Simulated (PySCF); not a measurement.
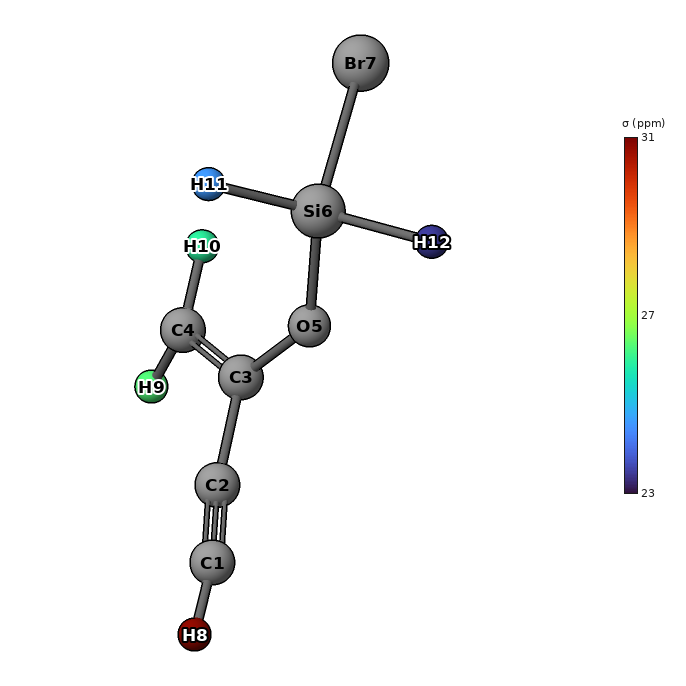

Atoms are coloured by their isotropic NMR shieldings (H only, the others grey). Geometry: a frame of a GFN2-xTB molecular-dynamics simulation, not a minimum. Level of theory: GIAO PBE0/pcSseg-1 NMR shielding, non-relativistic, gas phase (PySCF 2.14.0).

> Which H atom is the most shielded (lowest chemical shift)?

H8 (30.77 ppm).

> Which H atom is the least shielded (highest chemical shift)?

H12 (23.49 ppm).

> How wide is the range of H shifts?

7.28 ppm.

Give the isotropic NMR shieldings of the H atoms atom by atom.

```csv
atom,σ (ppm)
H8,30.77
H9,26.29
H10,25.97
H11,24.58
H12,23.49
```

Timing: the PBE0/pcSseg-1 NMR shielding run behind this (12 atoms in its input) took 61 s (wall time) on one thread (processor not recorded).
